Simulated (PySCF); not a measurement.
# C4H6BrGeN: what the fields show

Input file:

```
{"job": {"kind": "uv", "xc": "wB97X-D", "basis": "def2-SVPD", "nstates": 8, "ntriplets": 3}, "charge": 0, "multiplicity": 1}
C     -1.362220     2.566547     0.064835
C     -1.111535     1.412345     0.288922
Ge    -0.638397    -0.397098     0.628232
N     -1.456711    -1.395088    -0.637951
C      1.334784    -0.537811     0.728735
C      2.156715    -0.193804    -0.243289
Br     1.526724     0.495874    -1.891709
H     -1.600097     3.573471    -0.131471
H     -1.185777    -0.854734     1.952502
H     -1.365870    -1.084387    -1.595391
H     -1.312687    -2.393917    -0.605282
H      1.775934    -0.926718     1.636811
H      3.234749    -0.264195    -0.212671
```

Command:

```sh
OMP_NUM_THREADS=1 python probes_run.py task.json out
```

Geometry: GFN2-xTB.

The calculation used PySCF, wB97X-D/def2-SVPD, SCF density, gas phase.

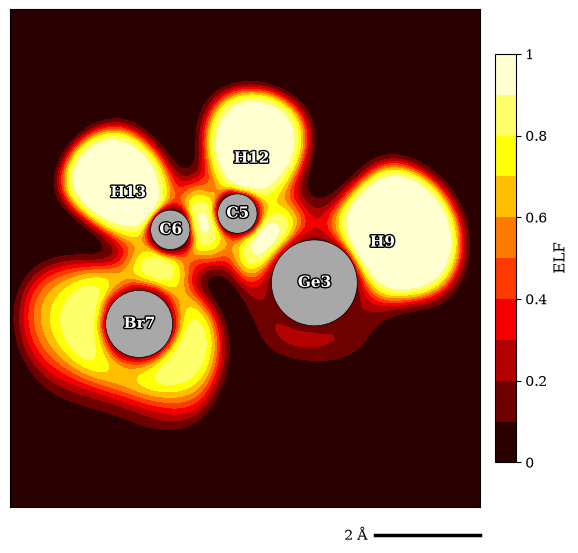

Figure 1. ELF on the plane of atoms Ge3, C5 and H12. Grey discs cover the atomic cores.

**Read the bonding off the picture.**

- The plane passes through Ge, C, Br and H nuclei.
- C–Br (1.89 Å): the ELF peaks at about 0.90 between the atoms (a covalent bond).
- C–C (1.32 Å): the ELF peaks at about 0.90 between the atoms; a short, multiple covalent bond.
- C–Ge (1.98 Å): the ELF peaks at about 0.95 in the valence shell of C, 0.7 Å from its nucleus, and is about 0.70 at the midpoint.
- The ELF also peaks beside Br7, away from the bonds: lone-pair regions.

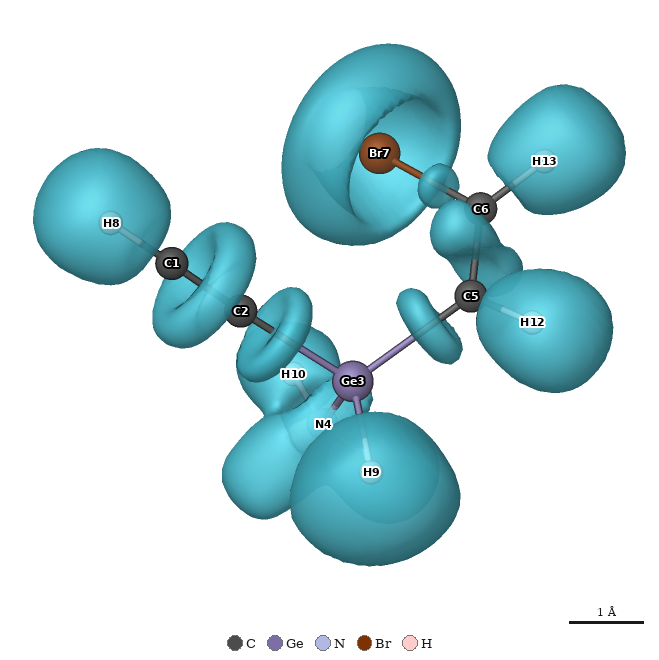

Figure 2. Isosurface of the electron localisation function at 0.8 (cyan), seen at a tilt. Core shells and regions of very low density are left out.

**What do the ELF domains correspond to?**

The surface consists of one region between bonded Br–C atoms (shared pairs), two regions between bonded C–C atoms (shared pairs), four regions around hydrogen nuclei, two lobes of the valence shell of C pointing towards Ge (polar bonds), one ring or bowl of non-bonding electrons around Br and one joined region spread over several atoms (H, N), in which their bonds and any lone pairs are merged. Along the contacts the grid gives the following. C–C (1.20 Å): the ELF peaks at about 0.85 between the atoms (a short, multiple covalent bond). Ge–N (1.81 Å): the ELF peaks at about 0.90 in the valence shell of N, 0.7 Å from its nucleus, and is about 0.50 at the midpoint.

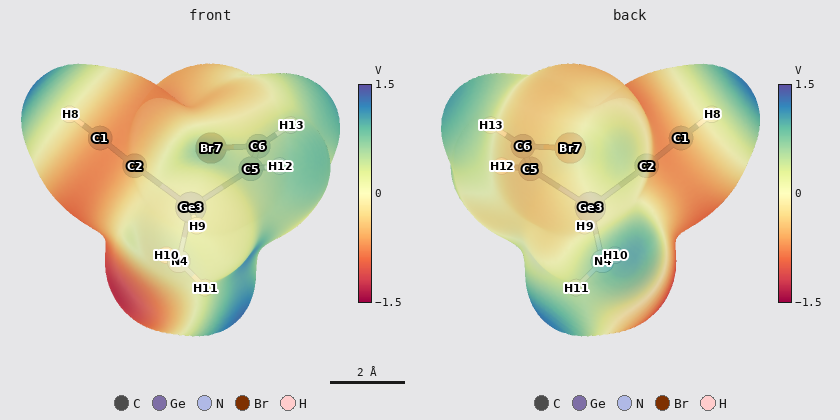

Figure 3. The molecular electrostatic potential painted on the density surface at 0.001 e/bohr³, seen from the front and from behind; the colour scale runs from red (negative) to blue (positive).

**Which sites attract a positive test charge, and which a negative one?**

A positive charge is drawn to the negative regions and a negative charge to the positive ones. The most negative region (about −1.3 V) lies over N4, the most positive (about +1.2 V) over H8 and H11. Br7 shows a σ-hole: about +0.5 V at the tip opposite its bond, against about −0.4 V on its flanks. N4 is a likely acceptor of a hydrogen bond.

A run of the TDDFT wB97X-D/def2-SVPD calculation behind this (13 atoms in its input) took 2.2 min of wall time on one thread of Arm Neoverse N1, with a peak memory of 0.99 GiB. The host was shared, so the time is rough.
